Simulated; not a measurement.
## A breaking trace: 1-atom Pt bridge, between Pt (111) faces with pyramids

When does the contact break, and what does it conduct before?

Calculated with an electronic-structure code; DFT PBE, plane waves, PAW; relaxation of a junction, electrodes held but for their tips, in the first sound run; inputs show where later runs differ.

**1. The structure**

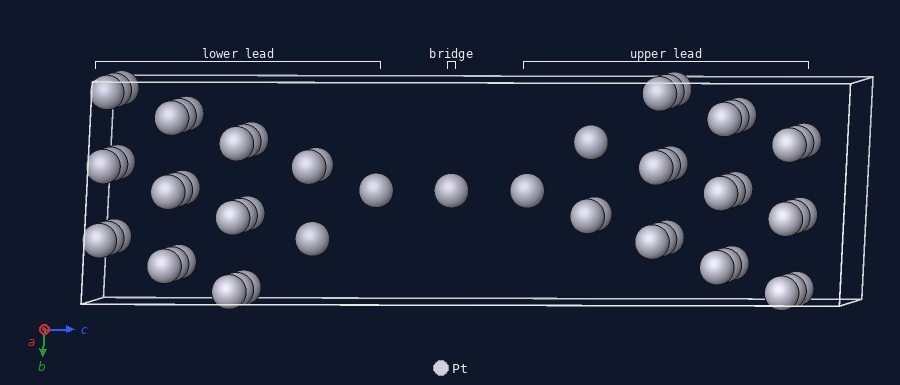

The cell as given, from the side, with the c axis across the page (platinum light grey).

The cell holds 63 atoms: 63 Pt. Cell: a = 8.422 Å, b = 8.422 Å, c = 25.361 Å, α = 90.0°, β = 90.0°, γ = 60.0°. Electrodes: Pt (111) 3x3 face with a four-atom pyramid; the apex atoms were set 5.053 Å apart. Regions: lower lead, 31 atoms (31 Pt); bridge, 1 atom (1 Pt); upper lead, 31 atoms (31 Pt). The structure is stacked along c, and the current runs across the ab planes.

**2. Relaxation of the scattering region, displacement 0 Å**

The bridge and the electrodes' tips relax, while 54 atoms stay at the lead's spacing, so that the ends still repeat as a lead.

The input, input.yaml:

```yaml
crystal:
  lattice:
    - [8.4216417639, 0.0, 0.0]
    - [4.210820882, 7.2933557091, 0.0]
    - [0.0, 0.0, 25.3608188969]
  atoms:
    - { symbol: Pt, position: [0.722222222, 0.722222222, 0.0] }
    - { symbol: Pt, position: [0.722222222, 0.055555556, 0.0] }
    - { symbol: Pt, position: [0.722222222, 0.388888889, 0.0] }
    - { symbol: Pt, position: [0.055555556, 0.722222222, 0.0] }
    - { symbol: Pt, position: [0.055555556, 0.055555556, 0.0] }
    - { symbol: Pt, position: [0.055555556, 0.388888889, 0.0] }
    - { symbol: Pt, position: [0.388888889, 0.722222222, 0.0] }
    - { symbol: Pt, position: [0.388888889, 0.055555556, 0.0] }
    - { symbol: Pt, position: [0.388888889, 0.388888889, 0.0] }
    - { symbol: Pt, position: [0.833333333, 0.833333333, 0.090378807] }
    - { symbol: Pt, position: [0.833333333, 0.166666667, 0.090378807] }
    - { symbol: Pt, position: [0.833333333, 0.5, 0.090378807] }
    - { symbol: Pt, position: [0.166666667, 0.833333333, 0.090378807] }
    - { symbol: Pt, position: [0.166666667, 0.166666667, 0.090378807] }
    - { symbol: Pt, position: [0.166666667, 0.5, 0.090378807] }
    - { symbol: Pt, position: [0.5, 0.833333333, 0.090378807] }
    - { symbol: Pt, position: [0.5, 0.166666667, 0.090378807] }
    - { symbol: Pt, position: [0.5, 0.5, 0.090378807] }
    - { symbol: Pt, position: [0.944444444, 0.944444444, 0.180757615] }
    - { symbol: Pt, position: [0.944444444, 0.277777778, 0.180757615] }
    - { symbol: Pt, position: [0.944444444, 0.611111111, 0.180757615] }
    - { symbol: Pt, position: [0.277777778, 0.944444444, 0.180757615] }
    - { symbol: Pt, position: [0.277777778, 0.277777778, 0.180757615] }
    - { symbol: Pt, position: [0.277777778, 0.611111111, 0.180757615] }
    - { symbol: Pt, position: [0.611111111, 0.944444444, 0.180757615] }
    - { symbol: Pt, position: [0.611111111, 0.277777778, 0.180757615] }
    - { symbol: Pt, position: [0.611111111, 0.611111111, 0.180757615] }
    - { symbol: Pt, position: [0.388888889, 0.388888889, 0.271136422] }
    - { symbol: Pt, position: [0.722222222, 0.388888889, 0.271136422] }
    - { symbol: Pt, position: [0.388888889, 0.722222222, 0.271136422] }
    - { symbol: Pt, position: [0.5, 0.5, 0.355188713] }
    - { symbol: Pt, position: [0.511874169, 0.5, 0.454810596] }
    - { symbol: Pt, position: [0.5, 0.5, 0.554432479] }
    - { symbol: Pt, position: [0.611111111, 0.611111111, 0.63848477] }
    - { symbol: Pt, position: [0.277777778, 0.611111111, 0.63848477] }
    - { symbol: Pt, position: [0.611111111, 0.277777778, 0.63848477] }
    - { symbol: Pt, position: [0.388888889, 0.388888889, 0.728863578] }
    - { symbol: Pt, position: [0.388888889, 0.722222222, 0.728863578] }
    - { symbol: Pt, position: [0.388888889, 0.055555556, 0.728863578] }
    - { symbol: Pt, position: [0.722222222, 0.388888889, 0.728863578] }
    - { symbol: Pt, position: [0.722222222, 0.722222222, 0.728863578] }
    - { symbol: Pt, position: [0.722222222, 0.055555556, 0.728863578] }
    - { symbol: Pt, position: [0.055555556, 0.388888889, 0.728863578] }
    - { symbol: Pt, position: [0.055555556, 0.722222222, 0.728863578] }
    - { symbol: Pt, position: [0.055555556, 0.055555556, 0.728863578] }
    - { symbol: Pt, position: [0.5, 0.5, 0.819242385] }
    - { symbol: Pt, position: [0.5, 0.833333333, 0.819242385] }
    - { symbol: Pt, position: [0.5, 0.166666667, 0.819242385] }
    - { symbol: Pt, position: [0.833333333, 0.5, 0.819242385] }
    - { symbol: Pt, position: [0.833333333, 0.833333333, 0.819242385] }
    - { symbol: Pt, position: [0.833333333, 0.166666667, 0.819242385] }
    - { symbol: Pt, position: [0.166666667, 0.5, 0.819242385] }
    - { symbol: Pt, position: [0.166666667, 0.833333333, 0.819242385] }
    - { symbol: Pt, position: [0.166666667, 0.166666667, 0.819242385] }
    - { symbol: Pt, position: [0.611111111, 0.611111111, 0.909621193] }
    - { symbol: Pt, position: [0.611111111, 0.944444444, 0.909621193] }
    - { symbol: Pt, position: [0.611111111, 0.277777778, 0.909621193] }
    - { symbol: Pt, position: [0.944444444, 0.611111111, 0.909621193] }
    - { symbol: Pt, position: [0.944444444, 0.944444444, 0.909621193] }
    - { symbol: Pt, position: [0.944444444, 0.277777778, 0.909621193] }
    - { symbol: Pt, position: [0.277777778, 0.611111111, 0.909621193] }
    - { symbol: Pt, position: [0.277777778, 0.944444444, 0.909621193] }
    - { symbol: Pt, position: [0.277777778, 0.277777778, 0.909621193] }
kpoints:
  mp_grid: { grid: [2, 2, 1] }
scf:
  occupations: { method: fermi_dirac, width: 0.1 }
hamiltonian:
  xc: pbe
relax:
  constraints:
    - { sites: [0, 1, 2, 3, 4, 5, 6, 7, 8, 9, 10, 11, 12, 13, 14, 15, 16, 17, 18, 19, 20, 21, 22, 23, 24, 25, 26, 36, 37, 38, 39, 40, 41, 42, 43, 44, 45, 46, 47, 48, 49, 50, 51, 52, 53, 54, 55, 56, 57, 58, 59, 60, 61, 62] }
  f_tol: 0.05
  max_steps: 45
```

Started as:

```
$ dft run input.yaml --threads 16 --pin off --max-ram 61440MiB --backend cuda --events-out ev --progress --plain --runs-dir out --max-vram 78GiB
```

Numbers of over 12 decimals in the logs are rounded to 6 here.

The log of the run:

```text
Engine: dft, aarch64-unknown-linux-gnu
Pseudopotentials: kind: paw
Pseudopotential: Pt, paw, valence charge 18, recommended cutoff 420 eV (normal), Pt.paw
Functional definition: PBE
  parameter kappa = 0.804
  parameter beta = 0.066725
  exchange = pbe_x(kappa = kappa, mu = beta*pi^2/3)
  correlation = pbe_c(beta = beta)
[...]
Crystal: 63 atoms, lattice volume = 1557.713 Å³
Basis set: ecut = 420 eV, 30415 PW (Γ), exchange–correlation on 120×120×360 points (8 copies of the dense FFT grid, shifted against one another)
Bands: 681, of which v1, the nominal top of the filled ones, is band 567 counted from 1 (566 counted from 0)
Symmetry: 2 space group operations
Space group: C2 (ITA 5), of the structure as read, at distance tolerance 1.2e-4 Å
k-points: 3 of 4
Non-local potential: Pt, projectors of the file, l = 0: 3, l = 1: 2, l = 2: 2, l = 3: 1
PAW form: soft (Blöchl's): semilocal exchange-correlation on the pseudo side does not see the compensation charge
PAW one-centre angular grid: Pt, 590 points (default); XC on 64 Gauss nodes
Initial density: superposition of atomic densities (neutral atoms: chi_scale 0, normalization atom), corrected by the library's trained network
Initial wavefunctions: pseudopotential atomic-orbital guess
[...]
Functional: x = pbe(κ = 0.804, μ = 0.219515), c = pbe(β = 0.066725)
SCF iter   1: F=—  HF=-788934.266535 eV  |F-HF|=—  |Δ(HF+E_count)|=         —  Δρ=2.24e-2  dr2=1.75e2  ethr=1.77e-3  ⟨swp⟩=7.0  Hψ=7617  notcnv=0  defer=118
preconditioner: auto → LDOS  [metal: Δε(μ)=0.003 eV  Ē_g=7.260 eV  σ=0.100 eV  W_gap=0.01  n_scr=440 (ndim 8)  ℏωp=23.6 eV  f_vac=0.309  D(μ)=90.26/eV (n_scr^D=920)  β→1.0]
SCF iter   2: F=—  HF=-788933.267976 eV  |F-HF|=—  |Δ(HF+E_count)|=   9.99e-1  Δρ=2.60e-2  dr2=8.39e1  ethr=1.77e-3  ⟨swp⟩=2.0  Hψ=2415  notcnv=0  defer=177
[...]
SCF iter  11: F=-788932.859202 eV  HF=-788932.859232 eV  |F-HF|=2.94e-5  |Δ(HF+E_count)|=   2.62e-5  Δρ=2.02e-5  dr2=3.10e-5  ethr=5.51e-9  ⟨swp⟩=3.0  Hψ=7117  notcnv=0
SCF 1 converged in 11 iterations: F = -788932.859202 eV  dr2 = 3.10e-5
  greatest PAW one-centre occupation: 1.000 electrons in one spin orbital (limit 2), on the Pt atom at site 59 (counted from 0), in its partial waves of l = 0
relax step   1: F+E_penalty+E_count = -788932.85920221 eV  Δ(F+E_penalty+E_count) = +0.000e0 eV  max|allowed force component| = 9.323e-1 eV/Å  Δτ_max = 0.0000 Å  (11 SCF iters, dr2 threshold 6.25e-5 eV, accepted)
[...]
SCF iter   1: F=—  HF=-788933.989530 eV  |F-HF|=—  |Δ(HF+E_count)|=         —  Δρ=2.79e-2  dr2=8.71e1  ethr=3.10e-3  ⟨swp⟩=4.3  Hψ=4092  notcnv=0  defer=175
preconditioner: auto → LDOS  [metal: Δε(μ)=0.045 eV  Ē_g=7.380 eV  σ=0.100 eV  W_gap=0.11  n_scr=440 (ndim 8)  ℏωp=23.6 eV  f_vac=0.316  D(μ)=103.19/eV (n_scr^D=1118)  β→1.0]
SCF iter   2: F=—  HF=-788933.029859 eV  |F-HF|=—  |Δ(HF+E_count)|=   9.60e-1  Δρ=9.43e-3  dr2=1.08e0  ethr=3.10e-3  ⟨swp⟩=2.0  Hψ=2374  notcnv=0  defer=178
[...]
SCF iter   9: F=-788932.935288 eV  HF=-788932.935317 eV  |F-HF|=2.97e-5  |Δ(HF+E_count)|=   4.22e-6  Δρ=2.85e-5  dr2=3.39e-5  ethr=4.79e-9  ⟨swp⟩=3.0  Hψ=7347  notcnv=0
SCF 2 converged in 9 iterations: F = -788932.935288 eV  dr2 = 3.39e-5
  greatest PAW one-centre occupation: 1.000 electrons in one spin orbital (limit 2), on the Pt atom at site 37 (counted from 0), in its partial waves of l = 0
relax step   2: F+E_penalty+E_count = -788932.93528769 eV  Δ(F+E_penalty+E_count) = -7.609e-2 eV  max|allowed force component| = 1.496e0 eV/Å  Δτ_max = 0.1963 Å  (9 SCF iters, dr2 threshold 5.43e-5 eV, accepted)
[...]
iter 1 solved again at ethr=5.48e-4 eV; its pass at ethr=3.10e-3 eV (dr2=6.21e0 eV) is discarded
[...]
SCF iter   7: F=-788933.270191 eV  HF=-788933.270262 eV  |F-HF|=7.17e-5  |Δ(HF+E_count)|=   1.66e-5  Δρ=4.76e-5  dr2=8.35e-5  ethr=8.82e-9  ⟨swp⟩=3.0  Hψ=6585  notcnv=0
SCF 3 converged in 7 iterations: F = -788933.270191 eV  dr2 = 8.35e-5
[...]
relax step   3: F+E_penalty+E_count = -788933.27019060 eV  Δ(F+E_penalty+E_count) = -3.349e-1 eV  max|allowed force component| = 2.187e-1 eV/Å  Δτ_max = 0.0712 Å  (7 SCF iters, dr2 threshold 1.00e-4 eV, accepted)
[...]
relax step   4: F+E_penalty+E_count = -788933.28301468 eV  Δ(F+E_penalty+E_count) = -1.282e-2 eV  max|allowed force component| = 4.544e-2 eV/Å  Δτ_max = 0.1508 Å  (9 SCF iters, dr2 threshold 2.99e-6 eV, accepted)
[...]
SCF 5 converged in 4 iterations: F = -788933.283015 eV  dr2 = 1.21e-8
relax step   5: F+E_penalty+E_count = -788933.28301512 eV  Δ(F+E_penalty+E_count) = -4.444e-7 eV  max|allowed force component| = 4.553e-2 eV/Å  Δτ_max = 0.0000 Å  (4 SCF iters, accepted)
SCF converged after 4 iterations
[...]
- { symbol: Pt, position: [0.055556, 0.722222, -2.142857062427593e-10] }
    - { symbol: Pt, position: [0.055556, 0.055556, -2.142857062427593e-10] }
    - { symbol: Pt, position: [0.055556, 0.388889, -2.142857062427593e-10] }
    - { symbol: Pt, position: [0.388888889, 0.722222222, -2.142857062427593e-10] }
    - { symbol: Pt, position: [0.388889, 0.055556, -2.142857062427593e-10] }
    - { symbol: Pt, position: [0.388888889, 0.388889, -2.142857062427593e-10] }
    - { symbol: Pt, position: [0.833333, 0.833333, 0.090379] }
    - { symbol: Pt, position: [0.833333333, 0.166666667, 0.090379] }
    - { symbol: Pt, position: [0.833333, 0.5, 0.090379] }
    - { symbol: Pt, position: [0.166667, 0.833333, 0.090379] }
    - { symbol: Pt, position: [0.166667, 0.166666667, 0.090379] }
    - { symbol: Pt, position: [0.166666667, 0.500000, 0.090379] }
    - { symbol: Pt, position: [0.5, 0.833333, 0.090379] }
    - { symbol: Pt, position: [0.5, 0.166667, 0.090379] }
    - { symbol: Pt, position: [0.500000, 0.5, 0.090379] }
    - { symbol: Pt, position: [0.9444444445, 0.944444, 0.180758] }
    - { symbol: Pt, position: [0.944444444, 0.277778, 0.180758] }
    - { symbol: Pt, position: [0.944444, 0.611111, 0.180758] }
    - { symbol: Pt, position: [0.277778, 0.944444, 0.180758] }
    - { symbol: Pt, position: [0.277778, 0.277777778, 0.180758] }
    - { symbol: Pt, position: [0.277778, 0.611111, 0.180758] }
    - { symbol: Pt, position: [0.611111, 0.944444, 0.180758] }
    - { symbol: Pt, position: [0.611111111, 0.277777778, 0.180758] }
    - { symbol: Pt, position: [0.611111111, 0.611111, 0.180758] }
    - { symbol: Pt, position: [0.393799, 0.393442, 0.267310] }
    - { symbol: Pt, position: [0.712582, 0.393767, 0.267625] }
    - { symbol: Pt, position: [0.393895, 0.712714, 0.267449] }
    - { symbol: Pt, position: [0.498865, 0.500255, 0.353869] }
    - { symbol: Pt, position: [0.535182, 0.500000, 0.454811] }
    - { symbol: Pt, position: [0.499119, 0.499745, 0.555752] }
    - { symbol: Pt, position: [0.606349, 0.606233, 0.641996] }
    - { symbol: Pt, position: [0.287241, 0.606558, 0.642311] }
    - { symbol: Pt, position: [0.606610, 0.287286, 0.642173] }
    - { symbol: Pt, position: [0.388888889, 0.388889, 0.728864] }
    - { symbol: Pt, position: [0.388888889, 0.722222222, 0.728864] }
    - { symbol: Pt, position: [0.388889, 0.055556, 0.728864] }
    - { symbol: Pt, position: [0.722222222, 0.388889, 0.728864] }
    - { symbol: Pt, position: [0.722222, 0.722222, 0.728864] }
    - { symbol: Pt, position: [0.722222222, 0.055556, 0.728864] }
    - { symbol: Pt, position: [0.055556, 0.388889, 0.728864] }
[...]
- { symbol: Pt, position: [0.166666667, 0.500000, 0.819242] }
    - { symbol: Pt, position: [0.166667, 0.833333, 0.819242] }
    - { symbol: Pt, position: [0.166667, 0.166666667, 0.819242] }
    - { symbol: Pt, position: [0.611111111, 0.611111, 0.909621] }
    - { symbol: Pt, position: [0.611111, 0.944444, 0.909621] }
    - { symbol: Pt, position: [0.611111111, 0.277777778, 0.909621] }
    - { symbol: Pt, position: [0.944444, 0.611111, 0.909621] }
    - { symbol: Pt, position: [0.9444444445, 0.944444, 0.909621] }
    - { symbol: Pt, position: [0.944444444, 0.277778, 0.909621] }
    - { symbol: Pt, position: [0.277778, 0.611111, 0.909621] }
    - { symbol: Pt, position: [0.277778, 0.944444, 0.909621] }
    - { symbol: Pt, position: [0.277778, 0.277777778, 0.909621] }
```

Elapsed: 6.6 s, on 1 × NVIDIA GB200 with 16 threads of Arm Neoverse V2, shared host; peak memory 1.6 GiB; 14 s of CPU time.

Relaxation path:

```
step  energy less that of the first step (eV)  largest force component (eV/Å)
   1                                   0.0000                          0.9323
   2                                  -0.0761                          1.4958
   3                                  -0.4110                          0.2187
   4                                  -0.4238                          0.0454
   5                                  -0.4238                          0.0455
```

The run keeps the 2 symmetry operations that it works with, so distortions that break them were not tested.

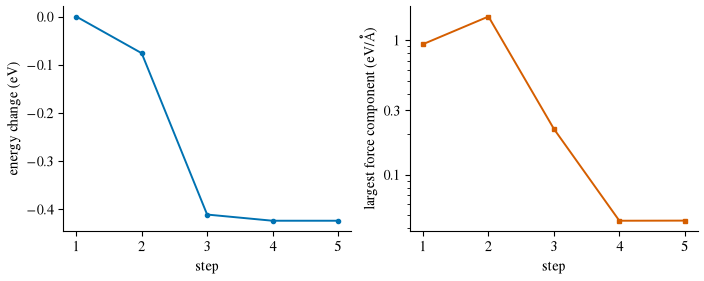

Energy and largest force along the relaxation.

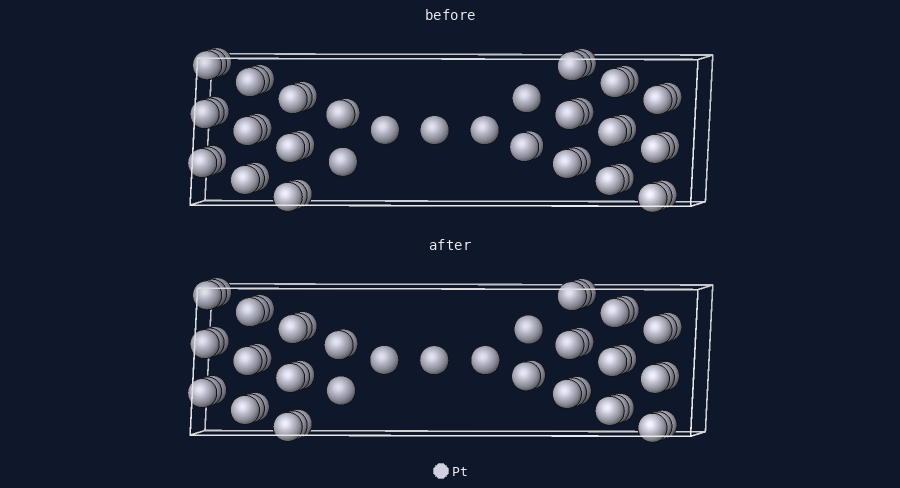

The structure before and after the relaxation, drawn at the same scale.

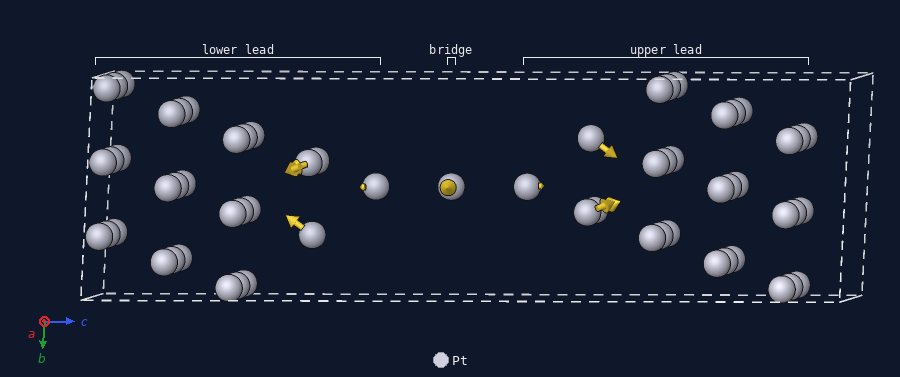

Displacements in the relaxation, exaggerated; the longest in the cell stands for 0.20 Å.

The atoms that moved most (Å):

```
atom      dx      dy      dz  length
Pt32   0.196   0.000   0.000   0.196
Pt35   0.061  -0.033   0.097   0.119
Pt28   0.061   0.033  -0.097   0.119
Pt36   0.002   0.069   0.094   0.116
Pt30   0.002  -0.069  -0.094   0.116
Pt34  -0.061  -0.036   0.089   0.113
Pt29  -0.061   0.036  -0.089   0.113
Pt33  -0.008  -0.002   0.033   0.035
```

Numbers from this step:

```
energy at zero smearing : -788931.5302 eV
```

The largest force component on a free atom ends at 0.046 eV/Å, under the limit of 0.05. The apex atoms end 5.12 Å apart, and their nearest bridge atoms lie at 2.58 Å (Pt–Pt) and 2.58 Å (Pt–Pt).

(Continued in part 2 of 7.)

[Logs are printed without paths, hosts, clocks, repeated set-up lines and the standing remarks that a program may print on its own settings, such as how far it seeks lower states.]

[Hosts, paths, dates, database ids (printed as entryN), source tags and the programs' standing remarks are cut or masked in the printed files.]
